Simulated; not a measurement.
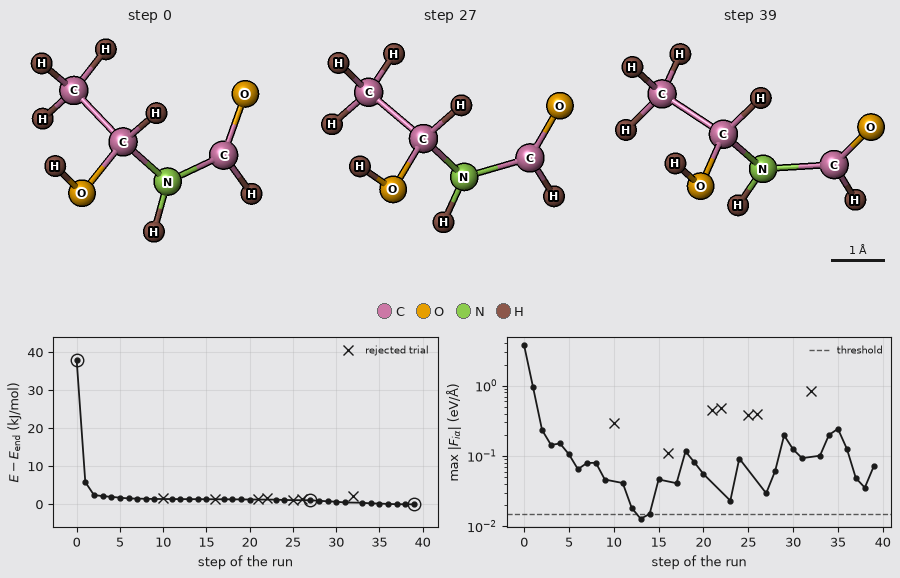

Frames of a relaxation of C3H7NO2, marked on the history of the run. The picture is a ball-and-stick view, seen at a tilt.

The run was meant to prepare an end point of a later path (torsion) calculation, from a guessed geometry; whether the relaxed structure still is that end point isn't judged here.

All numbers below come from RKS PBE0-D4/def2-SVP. Set-up: no spin polarisation; force threshold 0.015 eV/Å; at most 40 steps.

### What happens along the run?

The relaxation stopped without meeting its thresholds, so the last structure isn't shown to be converged. It used up its limit of 40 steps. The largest move after the best rigid fit is that of an O atom, 1.15 Å. By element the largest moves are O 1.15 Å, H 0.94 Å, N 0.42 Å, C 0.37 Å. Among the contacts that change: C–H 1.172 → 1.099 Å, C–H 1.049 → 1.101 Å, H–O 1.005 → 0.964 Å, C–O 1.246 → 1.208 Å. Bond angles that change, for instance: C–C–N 118.0° → 111.4°, C–O–H 103.9° → 108.2°, O–C–N 103.3° → 107.2°. Among other motions, groups turn about C–N by about 55°. After 32 accepted moves (39 points after the start) the energy has fallen by 38.0 kJ/mol. Largest force component: 3.7 eV/Å at the start, 0.072 eV/Å at the end. The line search rejected the trial steps at points 10, 16, 21, 22, 25, 26, 32 of the run, counted from 0. The forces were under the threshold at step 13 (counted from 0), but the run went on from there. From step 0 to 27: an O atom moves most (0.53 Å), energy −36.9 kJ/mol. From step 27 to 39: an O atom moves most (0.62 Å), energy −1.07 kJ/mol.

```json
{"step": "0", "E − E(0), kJ/mol": "0.00", "largest force component, eV/Å": "3.7347", "note": ""}
{"step": "1", "E − E(0), kJ/mol": "-32.15", "largest force component, eV/Å": "0.9442", "note": ""}
{"step": "2", "E − E(0), kJ/mol": "-35.56", "largest force component, eV/Å": "0.2342", "note": ""}
{"step": "3", "E − E(0), kJ/mol": "-35.84", "largest force component, eV/Å": "0.1437", "note": ""}
{"step": "4", "E − E(0), kJ/mol": "-36.04", "largest force component, eV/Å": "0.1509", "note": ""}
{"step": "5", "E − E(0), kJ/mol": "-36.26", "largest force component, eV/Å": "0.1057", "note": ""}
{"step": "6", "E − E(0), kJ/mol": "-36.46", "largest force component, eV/Å": "0.0650", "note": ""}
{"step": "7", "E − E(0), kJ/mol": "-36.51", "largest force component, eV/Å": "0.0796", "note": ""}
{"step": "8", "E − E(0), kJ/mol": "-36.55", "largest force component, eV/Å": "0.0802", "note": ""}
{"step": "9", "E − E(0), kJ/mol": "-36.60", "largest force component, eV/Å": "0.0464", "note": ""}
{"step": "10", "E − E(0), kJ/mol": "-36.32", "largest force component, eV/Å": "0.2986", "note": "rejected"}
{"step": "12", "E − E(0), kJ/mol": "-36.64", "largest force component, eV/Å": "0.0183", "note": ""}
{"step": "13", "E − E(0), kJ/mol": "-36.64", "largest force component, eV/Å": "0.0128", "note": ""}
{"step": "15", "E − E(0), kJ/mol": "-36.67", "largest force component, eV/Å": "0.0465", "note": ""}
{"step": "16", "E − E(0), kJ/mol": "-36.66", "largest force component, eV/Å": "0.1094", "note": "rejected"}
{"step": "18", "E − E(0), kJ/mol": "-36.70", "largest force component, eV/Å": "0.1163", "note": ""}
{"step": "19", "E − E(0), kJ/mol": "-36.72", "largest force component, eV/Å": "0.0810", "note": ""}
{"step": "21", "E − E(0), kJ/mol": "-36.61", "largest force component, eV/Å": "0.4563", "note": "rejected"}
{"step": "22", "E − E(0), kJ/mol": "-36.21", "largest force component, eV/Å": "0.4746", "note": "rejected"}
{"step": "24", "E − E(0), kJ/mol": "-36.87", "largest force component, eV/Å": "0.0922", "note": ""}
{"step": "25", "E − E(0), kJ/mol": "-36.76", "largest force component, eV/Å": "0.3831", "note": "rejected"}
{"step": "27", "E − E(0), kJ/mol": "-36.94", "largest force component, eV/Å": "0.0296", "note": ""}
{"step": "28", "E − E(0), kJ/mol": "-37.08", "largest force component, eV/Å": "0.0614", "note": ""}
{"step": "30", "E − E(0), kJ/mol": "-37.32", "largest force component, eV/Å": "0.1246", "note": ""}
{"step": "31", "E − E(0), kJ/mol": "-37.53", "largest force component, eV/Å": "0.0933", "note": ""}
{"step": "33", "E − E(0), kJ/mol": "-37.59", "largest force component, eV/Å": "0.1011", "note": ""}
{"step": "34", "E − E(0), kJ/mol": "-37.77", "largest force component, eV/Å": "0.1995", "note": ""}
{"step": "36", "E − E(0), kJ/mol": "-37.91", "largest force component, eV/Å": "0.1267", "note": ""}
{"step": "37", "E − E(0), kJ/mol": "-37.97", "largest force component, eV/Å": "0.0486", "note": ""}
{"step": "39", "E − E(0), kJ/mol": "-38.02", "largest force component, eV/Å": "0.0716", "note": ""}
```

The PBE0-D4/def2-SVP relaxation behind this (13 atoms in its input) lasted 1.9 min of wall time on 2 threads of Arm Neoverse V2, with a peak memory of 0.28 GiB. The command was `dft run input.yaml --threads 2 --pin off --max-ram 3072MiB --backend cpu --events-out ev --progress --plain --runs-dir out`. The host was shared with other jobs. The program was a development build.
